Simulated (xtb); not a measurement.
## Geometry relaxation, with input and output: C5H14O3Sn (part 1 of 3)

System: C5H14O3Sn (SnEt(OMe)3), SMILES C[CH2][Sn]([O]C)([O]C)[O]C.
Method: GFN2-xTB (xtb 6.7.1).

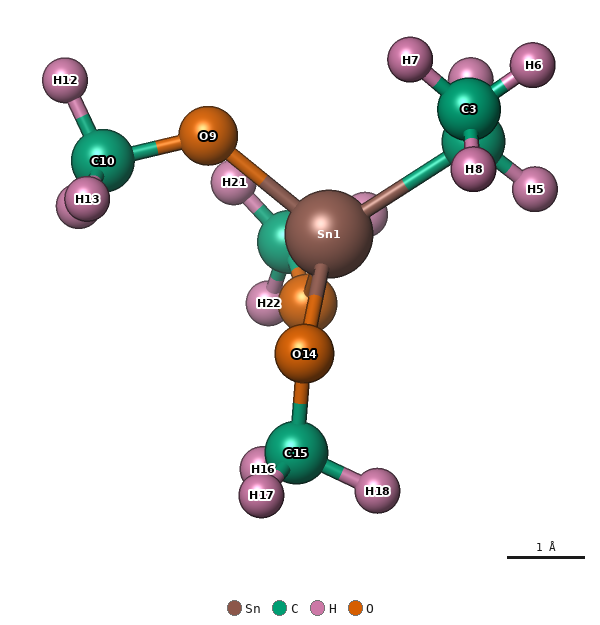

Fig. 1: The input geometry (ball-and-stick view, seen at a tilt; atoms are numbered from 1 in the order of the input). Sticks mark near contacts.

Input (geom.xyz):
```
23
start
Sn    -0.12002000     0.00630000     0.17796000
C      0.08706000    -0.08980000     2.44906000
C      0.44404000     1.31613000     2.92702000
H      0.83981000    -0.90574000     2.59650000
H     -0.82556000    -0.45582000     2.80657000
H      0.57901000     1.15046000     3.91878000
H      1.36710000     1.62160000     2.59956000
H     -0.29610000     1.97021000     2.77054000
O      1.73668000     0.37372000    -0.57887000
C      2.06653000     0.82534000    -1.88405000
H      1.71317000    -0.03126000    -2.65302000
H      3.22802000     0.83644000    -1.84284000
H      1.69031000     1.77872000    -2.07717000
O     -1.39977000     1.38361000    -0.51608000
C     -2.49294000     1.17624000    -1.26466000
H     -2.45474000     0.31327000    -1.97667000
H     -2.80724000     2.10853000    -1.72307000
H     -3.41632000     0.92629000    -0.58874000
O     -0.74391000    -1.73590000    -0.91721000
C      0.11482000    -2.78610000    -1.01277000
H      1.13462000    -2.65974000    -1.28079000
H     -0.45523000    -3.44354000    -1.78810000
H     -0.00239000    -3.63745000    -0.13986000
```

Launch command:
```bash
xtb geom.xyz --gfn2 --opt loose > xtb.out
```

Output:
```
* xtb version 6.7.1
   ID    Z sym.   atoms
    1   50 Sn     1
    2    6 C      2, 3, 10, 15, 20
    3    1 H      4-8, 11-13, 16-18, 21-23
    4    8 O      9, 14, 19

           -------------------------------------------------
          |                Calculation Setup                |
           -------------------------------------------------

          program call               : xtb geom.xyz --gfn2 --opt loose
          coordinate file            : geom.xyz
          omp threads                :                     1

           -------------------------------------------------
          |                 G F N 2 - x T B                 |
           -------------------------------------------------

      * Hamiltonian:
        H0-scaling (s, p, d)           1.850000    2.230000    2.230000
        zeta-weighting                 0.500000
      * Dispersion:
        s8                             2.700000
        a1                             0.520000
        a2                             5.000000
        s9                             5.000000
      * Repulsion:
        kExp                           1.500000    1.000000
        rExp                           1.000000
      * Coulomb:
        alpha                          2.000000
        third order                    shell-resolved
        anisotropic                    true
        a3                             3.000000
        a5                             4.000000
        cn-shift                       1.200000
        cn-exp                         4.000000
        max-rad                        5.000000

          ...................................................
          :                      SETUP                      :
          :.................................................:
          :  # basis functions                  56          :
          :  # atomic orbitals                  55          :
          :  # shells                           33          :
          :  # electrons                        56          :
          :  max. iterations                   250          :
          :  Hamiltonian                  GFN2-xTB          :
          :  restarted?                      false          :
          :  GBSA solvation                  false          :
          :  PC potential                    false          :
          :  electronic temp.          300.0000000     K    :
          :  accuracy                    1.0000000          :
          :  -> integral cutoff          0.2500000E+02      :
          :  -> integral neglect         0.1000000E-07      :
          :  -> SCF convergence          0.1000000E-05 Eh   :
          :  -> wf. convergence          0.1000000E-03 e    :
          :  Broyden damping             0.4000000          :
          :  net charge                          0          :
          :  unpaired electrons                  0          :
          ...................................................

 iter      E             dE          RMSdq      gap      omega  full diag
   1    -30.5249990 -0.305250E+02  0.109E+01    2.76       0.0  T
   2    -29.3075429  0.121746E+01  0.147E+01    4.81       1.0  T
   3    -32.2626944 -0.295515E+01  0.376E+00    2.41       1.0  T
   4    -32.2984886 -0.357942E-01  0.248E+00    2.23       1.0  T
   5    -32.2952971  0.319146E-02  0.111E+00    2.55       1.0  T
   6    -32.3229849 -0.276878E-01  0.726E-01    2.23       1.0  T
   7    -32.3258008 -0.281585E-02  0.450E-01    2.28       1.0  T
   8    -32.3275354 -0.173461E-02  0.663E-02    2.30       1.0  T
   9    -32.3275444 -0.905769E-05  0.454E-02    2.30       1.0  T
  10    -32.3275459 -0.148632E-05  0.203E-02    2.30       1.0  T
  11    -32.3275495 -0.358616E-05  0.103E-02    2.30       2.0  T
  12    -32.3275493  0.183568E-06  0.824E-03    2.30       2.5  T
  13    -32.3275499 -0.592182E-06  0.751E-04    2.30      27.8  T
  14    -32.3275499 -0.582830E-09  0.415E-04    2.30      50.3  T

   *** convergence criteria satisfied after 14 iterations ***

         #    Occupation            Energy/Eh            Energy/eV
      -------------------------------------------------------------
         1        2.0000           -0.8406399             -22.8750
       ...           ...                  ...                  ...
        22        2.0000           -0.4744353             -12.9100
        23        2.0000           -0.4185485             -11.3893
        24        2.0000           -0.4118892             -11.2081
        25        2.0000           -0.4086434             -11.1198
        26        2.0000           -0.3984012             -10.8410
        27        2.0000           -0.3924752             -10.6798
        28        2.0000           -0.3868247             -10.5260 (HOMO)
        29                         -0.3023098              -8.2263 (LUMO)
        30                         -0.1153074              -3.1377
        31                         -0.1003085              -2.7295
        32                         -0.0810759              -2.2062
        33                         -0.0482101              -1.3119
       ...                                ...                  ...
        55                          0.5685139              15.4701
      -------------------------------------------------------------
                  HL-Gap            0.0845149 Eh            2.2998 eV
             Fermi-level           -0.3445673 Eh           -9.3762 eV

 SCC (total)                   0 d,  0 h,  0 min,  0.050 sec
 SCC setup                      ...        0 min,  0.000 sec (  0.518%)
 Dispersion                     ...        0 min,  0.000 sec (  0.631%)
 classical contributions        ...        0 min,  0.000 sec (  0.183%)
 integral evaluation            ...        0 min,  0.006 sec ( 12.756%)
 iterations                     ...        0 min,  0.025 sec ( 50.958%)
 molecular gradient             ...        0 min,  0.017 sec ( 34.540%)
 printout                       ...        0 min,  0.000 sec (  0.373%)

         :::::::::::::::::::::::::::::::::::::::::::::::::::::
         ::                     SUMMARY                     ::
         :::::::::::::::::::::::::::::::::::::::::::::::::::::
         :: total energy             -32.034501984623 Eh    ::
         :: gradient norm              0.227351268033 Eh/a0 ::
         :: HOMO-LUMO gap              2.299767197439 eV    ::
         ::.................................................::
         :: SCC energy               -32.327382918901 Eh    ::
         :: -> isotropic ES            0.068063649844 Eh    ::
         :: -> anisotropic ES          0.001437836599 Eh    ::
         :: -> anisotropic XC          0.007859678732 Eh    ::
         :: -> dispersion             -0.015043409621 Eh    ::
         :: repulsion energy           0.292880934279 Eh    ::
         :: add. restraining           0.000000000000 Eh    ::
         :: total charge              -0.000000000000 e     ::
         :::::::::::::::::::::::::::::::::::::::::::::::::::::

      -----------------------------------------------------------
     |                   =====================                   |
     |                        A N C O P T                        |
     |                   =====================                   |
     |               Approximate Normal Coordinate               |
     |                Rational Function Optimizer                |
      -----------------------------------------------------------
      -----------------------------------------------------------
     |                   =====================                   |
     |                        A N C O P T                        |
     |                   =====================                   |
     |               Approximate Normal Coordinate               |
     |                Rational Function Optimizer                |
      -----------------------------------------------------------

          ...................................................
          :                      SETUP                      :
          :.................................................:
          :   optimization level             loose          :
          :   max. optcycles                   200          :
          :   ANC micro-cycles                  20          :
          :   degrees of freedom                63          :
          :.................................................:
          :   RF solver                   davidson          :
          :   write xtbopt.log                true          :
          :   linear?                        false          :
          :   energy convergence         0.5000000E-04 Eh   :
          :   grad. convergence          0.4000000E-02 Eh/α :
          :   maxmium RF displ.          1.0000000          :
          :   Hlow (freq-cutoff)         0.1000000E-01      :
          :   Hmax (freq-cutoff)         5.0000000          :
          :   S6 in model hess.         20.0000000          :
          ...................................................

generating ANC from exact Hessian ...
Using Lindh-Hessian (1995)
 Shifting diagonal of input Hessian by    9.8501767972340483E-003
 Lowest  eigenvalues of input Hessian
    0.000000    0.000000    0.000000    0.000000    0.000000    0.000000
    0.010000    0.010088    0.010266    0.010309    0.010432    0.010558
    0.010680    0.010844    0.010965    0.011474    0.013160    0.013264
 Highest eigenvalues
    1.294034    1.347988    1.411550    1.550837    1.570356    1.628591

........................................................................
.............................. CYCLE    1 ..............................
........................................................................

 iter      E             dE          RMSdq      gap      omega  full diag
   1    -32.3275499 -0.323275E+02  0.432E-04    2.30       0.0  T
   2    -32.3275499  0.252406E-09  0.156E-04    2.30     134.0  T
   3    -32.3275499  0.285546E-09  0.352E-04    2.30      59.2  T
     SCC iter.                  ...        0 min,  0.007 sec
     gradient                   ...        0 min,  0.015 sec
 * total energy  :   -32.0345020 Eh     change        0.7202203E-09 Eh
   gradient norm :     0.2273505 Eh/α   predicted     0.0000000E+00 (-100.00%)
   displ. norm   :     0.4344134 α      lambda       -0.7019277E-01
   maximum displ.:     0.2207157 α      in ANC's #21, #48, #41, ...

........................................................................
.............................. CYCLE    2 ..............................
........................................................................

 iter      E             dE          RMSdq      gap      omega  full diag
   1    -32.3519071 -0.323519E+02  0.644E-01    2.53       0.0  T
   2    -32.3520829 -0.175816E-03  0.378E-01    2.52       1.0  T
   3    -32.3515437  0.539202E-03  0.185E-01    2.56       1.0  T
   4    -32.3520972 -0.553508E-03  0.125E-01    2.54       1.0  T
   5    -32.3521485 -0.512759E-04  0.757E-02    2.54       1.0  T
   6    -32.3521208  0.277437E-04  0.634E-02    2.54       1.0  T
   7    -32.3521443 -0.235371E-04  0.262E-02    2.54       1.0  T
   8    -32.3521504 -0.610042E-05  0.753E-03    2.54       2.8  T
   9    -32.3521505 -0.672122E-07  0.177E-03    2.54      11.8  T
  10    -32.3521505 -0.626530E-08  0.520E-04    2.54      40.1  T
  11    -32.3521505 -0.116214E-08  0.225E-04    2.54      92.6  T
     SCC iter.                  ...        0 min,  0.023 sec
     gradient                   ...        0 min,  0.017 sec
 * total energy  :   -32.0813798 Eh     change       -0.4687782E-01 Eh
   gradient norm :     0.0931553 Eh/α   predicted    -0.4171996E-01 ( -11.00%)
   displ. norm   :     0.3023214 α      lambda       -0.1980390E-01
   maximum displ.:     0.1031870 α      in ANC's #46, #41, #21, ...

........................................................................
.............................. CYCLE    3 ..............................
........................................................................

 iter      E             dE          RMSdq      gap      omega  full diag
   1    -32.3717565 -0.323718E+02  0.380E-01    2.66       0.0  T
   2    -32.3720105 -0.254010E-03  0.260E-01    2.65       1.0  T
   3    -32.3719544  0.561069E-04  0.166E-01    2.66       1.0  T
   4    -32.3718818  0.726318E-04  0.127E-01    2.66       1.0  T
   5    -32.3720553 -0.173557E-03  0.551E-02    2.66       1.0  T
   6    -32.3720492  0.609393E-05  0.353E-02    2.66       1.0  T
   7    -32.3720593 -0.100700E-04  0.115E-02    2.66       1.8  T
   8    -32.3720601 -0.839799E-06  0.588E-03    2.66       3.5  T
   9    -32.3720604 -0.225447E-06  0.110E-03    2.66      18.9  T
  10    -32.3720604 -0.111319E-07  0.794E-04    2.66      26.3  T
  11    -32.3720604 -0.133678E-08  0.339E-04    2.66      61.5  T
     SCC iter.                  ...        0 min,  0.020 sec
     gradient                   ...        0 min,  0.016 sec
 * total energy  :   -32.0893125 Eh     change       -0.7932725E-02 Eh
   gradient norm :     0.0306032 Eh/α   predicted    -0.1080712E-01 (  36.23%)
   displ. norm   :     0.1897241 α      lambda       -0.3327423E-02
   maximum displ.:     0.1360087 α      in ANC's #21, #12, #14, ...
```

Run time: the xtb run behind this (23 atoms in its input) took 0.4 s of wall time on one thread of Intel Xeon at 2.5 GHz (Skylake/Cascade Lake). The host was shared, so the time is rough.
